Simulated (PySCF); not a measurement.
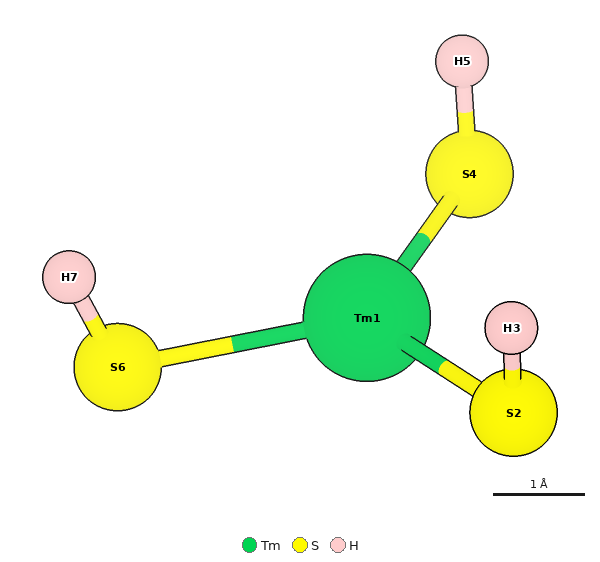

Figure 1. The structure as given in the input (ball-and-stick view, seen at a tilt; atoms are numbered from 1 in the order of the input). Sticks mark near contacts.

**What a change does: single-point calculation on TmH₃S₃**

System: TmH₃S₃, charge −1.
Method of run A: RKS PBE0, Tm lcecp-0-SVP with ECP59, S def2-SVP, H def2-SVP; non-relativistic Hamiltonian with a scalar-relativistic core potential; density fitting (PySCF 2.14.0).

Text and figures count atoms from 1; the logs count them from 0 in places.

## The input, run A
```python
mol = gto.M(atom='''
Tm     0.00000     0.00000     0.00000
S      2.82150     0.00000     0.00000
H      3.15150     0.00000     1.30000
S     -1.41070     2.44350     0.00000
H     -1.57570     2.72930     1.30000
S     -1.41080    -2.44350     0.00000
H     -1.57580    -2.72930     1.30000''',
    basis={'Tm': 'lcecp-0-SVP', 'S': 'def2-SVP', 'H': 'def2-SVP'},
    ecp={'Tm': 'lcecp-0-SVP'},
    charge=-1, spin=0)
mf = dft.RKS(mol, xc='PBE0')
mf.grids.atom_grid = (50, 194)  # f atoms: at least (60, 302), unpruned
mf = mf.density_fit()  # Tm AutoAux, S def2-universal-JKFIT, H def2-universal-JKFIT
mf.conv_tol = 1e-08; mf.max_cycle = 55
mf.kernel(dm0)
```

The script is an equivalent of the set-up of the self-consistent field. The run itself was carried out by a driver, which started from the orbitals of the step before it where there was one and computed the further properties.

Command:
```bash
OMP_NUM_THREADS=2 python <driver script>
```

Hardware: 2 threads of Arm Neoverse V1, 24 GiB of memory available, shared host.

## Output (run A)
```
init E= -1267.90618737183
  HOMO = 0.0494242878879275  LUMO = 0.075323600837127  gap/eV = 0.70476
cycle= 1 E= -1224.68269458771  delta_E= 43.2  |g|= 3.51  |ddm|=  5.8
  HOMO = -0.0496154697935878  LUMO = -0.0116492077774951  gap/eV = 1.03311
cycle= 2 E= -1225.5905573576  delta_E= -0.908  |g|= 2.91  |ddm|= 7.82
  HOMO = -0.0639335882681966  LUMO = 0.10016631897341  gap/eV = 4.46539
cycle= 3 E= -1228.23237375553  delta_E= -2.64  |g|= 0.221  |ddm|= 4.31
  HOMO = -0.0782933935167566  LUMO = 0.0724422619140579  gap/eV = 4.10173
cycle= 4 E= -1228.25329276318  delta_E= -0.0209  |g|= 0.109  |ddm|= 0.674
  HOMO = -0.0787758465601331  LUMO = 0.0818270171451019  gap/eV = 4.37023
cycle= 5 E= -1228.25741621814  delta_E= -0.00412  |g|= 0.0307  |ddm|= 0.18
  HOMO = -0.0797282850732931  LUMO = 0.0831194383340775  gap/eV = 4.43131
cycle= 6 E= -1228.25773655728  delta_E= -0.00032  |g|= 0.00293  |ddm|= 0.0415
  HOMO = -0.0792556510540401  LUMO = 0.0837121166455938  gap/eV = 4.43458
cycle= 7 E= -1228.25774048668  delta_E= -3.93e-06  |g|= 0.00141  |ddm|= 0.00859
  HOMO = -0.0793477131482636  LUMO = 0.0835657110597947  gap/eV = 4.43310
cycle= 8 E= -1228.25774120903  delta_E= -7.22e-07  |g|= 0.000105  |ddm|= 0.00204
  HOMO = -0.0793482562327972  LUMO = 0.0835616890267037  gap/eV = 4.43301
cycle= 9 E= -1228.25774122327  delta_E= -1.42e-08  |g|= 1.88e-05  |ddm|= 0.000543
  HOMO = -0.0793490796344612  LUMO = 0.0835615548581634  gap/eV = 4.43302
cycle= 10 E= -1228.25774122347  delta_E= -2.01e-10  |g|= 2.89e-06  |ddm|= 5.49e-05
  HOMO = -0.0793492067574895  LUMO = 0.0835616358502259  gap/eV = 4.43303
Extra cycle  E= -1228.25774122347  delta_E= -5.91e-12  |g|= 1.27e-06  |ddm|= 9.05e-06
converged SCF energy = -1228.25774122347
```

The input of run B differs as follows (lines with − go, lines with + come):
```diff
-Tm     0.00000     0.00000     0.00000
-S      2.82150     0.00000     0.00000
-H      3.15150     0.00000     1.30000
-S     -1.41070     2.44350     0.00000
-H     -1.57570     2.72930     1.30000
-S     -1.41080    -2.44350     0.00000
-H     -1.57580    -2.72930     1.30000''',
+Tm    -0.00000    -0.00000    -0.03339
+S      2.80570    -0.00002     0.01565
+H      2.84589    -0.00002     1.36929
+S     -1.40283     2.42982     0.01565
+H     -1.42293     2.46462     1.36929
+S     -1.40287    -2.42980     0.01565
+H     -1.42296    -2.46460     1.36929''',
```

Predict how the results change.

With the same method and basis, run B lies 1.2 kcal/mol lower. The number of SCF iterations is the same. On the same kind of shared host run B took about 0.51 times as long.

## Output (run B)
```
init E= -1267.89324818183
  HOMO = 0.0514389280263308  LUMO = 0.0754774045627167  gap/eV = 0.65412
cycle= 1 E= -1224.90474485834  delta_E=   43  |g|= 3.43  |ddm|= 5.94
  HOMO = -0.0884345370826409  LUMO = 0.000588452337932949  gap/eV = 2.42244
cycle= 2 E= -1225.7752900354  delta_E= -0.871  |g|= 2.79  |ddm|= 7.84
  HOMO = -0.0606999585554012  LUMO = 0.0916841121468453  gap/eV = 4.14658
cycle= 3 E= -1228.23333707081  delta_E= -2.46  |g|= 0.24  |ddm|= 4.27
  HOMO = -0.0786348089341612  LUMO = 0.0724752022185717  gap/eV = 4.11191
cycle= 4 E= -1228.25324157624  delta_E= -0.0199  |g|= 0.131  |ddm|= 0.664
  HOMO = -0.0796502314561966  LUMO = 0.0795406788301354  gap/eV = 4.33181
cycle= 5 E= -1228.25928287014  delta_E= -0.00604  |g|= 0.0303  |ddm|= 0.204
  HOMO = -0.0804133935599667  LUMO = 0.0815183424986458  gap/eV = 4.40639
cycle= 6 E= -1228.25959918698  delta_E= -0.000316  |g|= 0.00246  |ddm|= 0.0422
  HOMO = -0.0799757611374447  LUMO = 0.0820372248450445  gap/eV = 4.40860
cycle= 7 E= -1228.25960201346  delta_E= -2.83e-06  |g|= 0.00131  |ddm|= 0.0078
  HOMO = -0.0800662908772052  LUMO = 0.0818976160440788  gap/eV = 4.40726
cycle= 8 E= -1228.25960263075  delta_E= -6.17e-07  |g|= 9.01e-05  |ddm|= 0.00197
  HOMO = -0.0800636304951933  LUMO = 0.08189709167402  gap/eV = 4.40718
cycle= 9 E= -1228.2596026416  delta_E= -1.08e-08  |g|= 1.4e-05  |ddm|= 0.000473
  HOMO = -0.0800642873497099  LUMO = 0.0818971031064159  gap/eV = 4.40719
cycle= 10 E= -1228.25960264174  delta_E= -1.4e-10  |g|= 2.43e-06  |ddm|= 4.91e-05
  HOMO = -0.080064410505844  LUMO = 0.0818971562501339  gap/eV = 4.40720
Extra cycle  E= -1228.25960264174  delta_E= -4.55e-12  |g|= 1.07e-06  |ddm|= 7.21e-06
converged SCF energy = -1228.25960264174
```

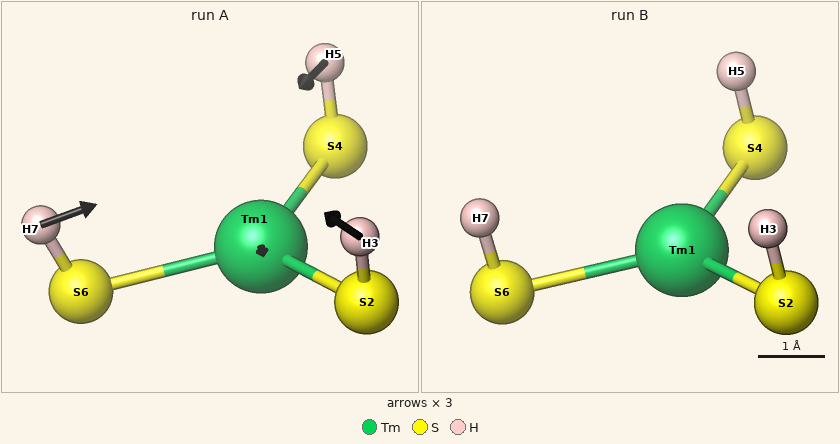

Figure 2. The two input geometries at one scale (ball-and-stick view, seen at a tilt). The black arrows on the first give the shifts of the atoms after the best rigid fit, magnified 3 times. The largest moves after the best rigid fit, 0.31 Å, are those of H3, H5 and H7. By element the largest moves are H 0.31 Å, Tm 0.07 Å, S 0.02 Å. Among the contacts that change: Tm1–S2 2.821 → 2.806 Å, S2–H3 1.341 → 1.354 Å.

## The two runs side by side

| quantity | run A | run B |
| --- | --- | --- |
| outcome | converged | converged |
| total energy (hartree) | −1228.257741 | −1228.259603 |
| HOMO (eV) | −2.16 | −2.18 |
| LUMO (eV) | 2.27 | 2.23 |
| SCF iterations | 10 | 10 |
| basis functions | 100 | 100 |
| wall time (shared host) | 9 s | 4.6 s |
